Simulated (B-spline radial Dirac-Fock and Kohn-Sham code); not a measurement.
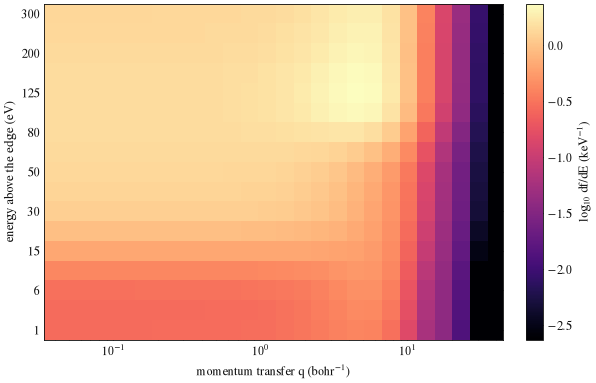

Fig. 1. The generalised oscillator strength of one subshell against momentum transfer and energy above the edge (a Bethe surface; one row an energy, not to scale). Species: the darmstadtium atom, N4 (4d3/2) edge at 1536.2 eV (a computed orbital energy). Level of theory: first Born approximation, a Dirac–Hartree–Slater potential with a Latter tail, continuum alone (no white lines); calculated with a B-spline radial code.

At 150 eV above the edge the optical limit (small q) is 1.42 keV⁻¹; the strength rises to 2.27 keV⁻¹ at q ≈ 4.4 bohr⁻¹ and has dropped to half near q ≈ 9.4 bohr⁻¹. At 6 eV above the edge the optical limit is 0.303 keV⁻¹.
